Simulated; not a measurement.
**C3B (charge +1): density, localisation and related maps**

The calculation's input:

```
basis:
  gaussian:
    orbitals: def2-TZVPD
crystal:
  periodic: [false, false, false]
  atoms:
    - {symbol: C, position_ang: [0.429410, 0.926826, 0.277456]}
    - {symbol: C, position_ang: [0.254996, -0.683231, 1.026722]}
    - {symbol: C, position_ang: [0.667360, -0.346586, -0.278686]}
    - {symbol: B, position_ang: [-0.024576, 0.650190, 1.702119]}
total_charge: 1
hamiltonian:
  xc: pbe0
output:
  forces: true
  orbitals: {seedname: orbitals}
```

Launched as:

```sh
dft run input.yaml --threads 1 --pin off --max-ram 2610MiB --events-out events.jsonl --progress --plain --runs-dir runs
```

Geometry: PBE0-D3(BJ)/def2-SVP.

Level of theory: isolated molecule in a Gaussian basis; Kohn-Sham density functional theory, functional PBE0.

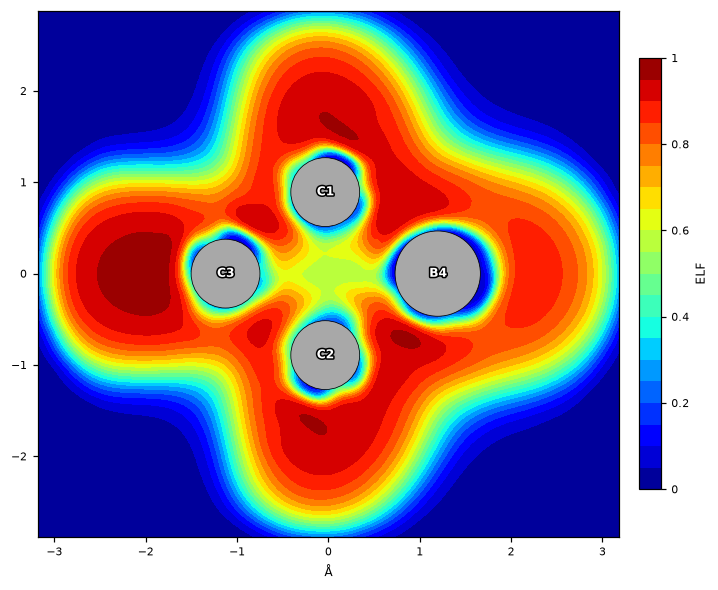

Figure 1. ELF on the molecular plane. Grey discs cover the atomic cores.

What does the map show?

Answer.
- The section cuts through C and B sites.
- C–C (1.41 Å): the ELF peaks at about 0.90 between the atoms: localised, covalent bonding.
- C–B (1.52 Å): the ELF peaks at about 0.90 between the atoms (localised, covalent bonding).
- The ELF also peaks beside C2, C3, B4 and C1, away from the bonds: lone-pair regions.

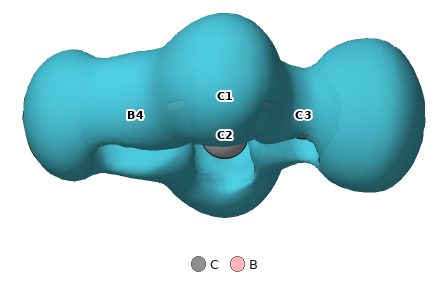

Figure 2. Isosurface of the ELF at 0.75 (cyan), seen from one side. Only the valence region is drawn (cores and ρ < 0.01 e/Å³ removed).

What do the ELF domains correspond to?

Answer. At this value the surface marks out one joined region spread over several atoms (B, C), in which their bonds and any lone pairs are merged.

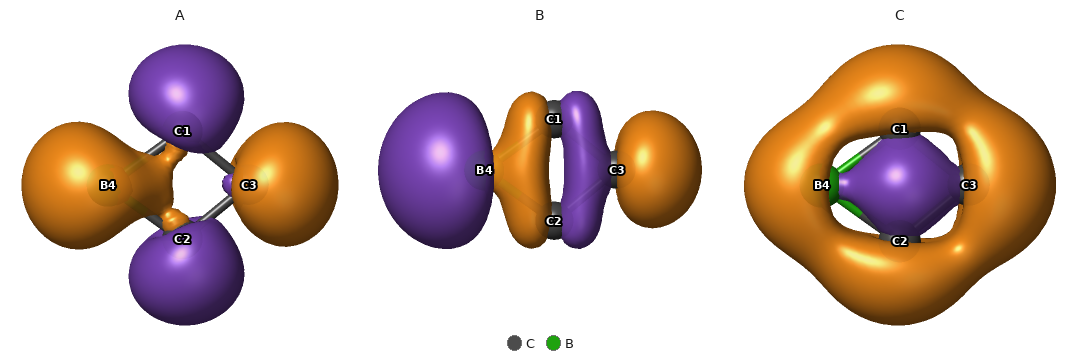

Figure 3. Three frontier orbitals at ±0.1 Å⁻³ᐟ² (orange and purple are the two phases), in no order.

Which picture is the HOMO−1, the HOMO and the LUMO?

Answer. C is the HOMO−1 (−17.26 eV). By Hirshfeld shares it lies mainly on C3 (about 30 %), C1 (about 25 %), C2 (about 25 %) and B4 (about 15 %); it is symmetric in the molecular plane (an in-plane orbital: σ, lone-pair or in-plane π type). A is the HOMO (−14.72 eV). By Hirshfeld shares it lies mainly on C3 (about 30 %), C1 (about 25 %), C2 (about 25 %) and B4 (about 20 %); it is symmetric in the molecular plane (an in-plane orbital: σ, lone-pair or in-plane π type). B is the LUMO (−12.16 eV). It lies mainly on B4 (about 60 %), C3 (about 25 %), C2 (about 10 %) and C1 (about 10 %); it is symmetric in the molecular plane (an in-plane orbital: σ, lone-pair or in-plane π type).

What is the HOMO–LUMO gap?

Answer. 2.56 eV between the orbital energies.

Timing: the run behind this (4 atoms in its input) took 11 s (wall time) on one thread of AMD EPYC (Zen 3). The host was shared, and the program was a development build.
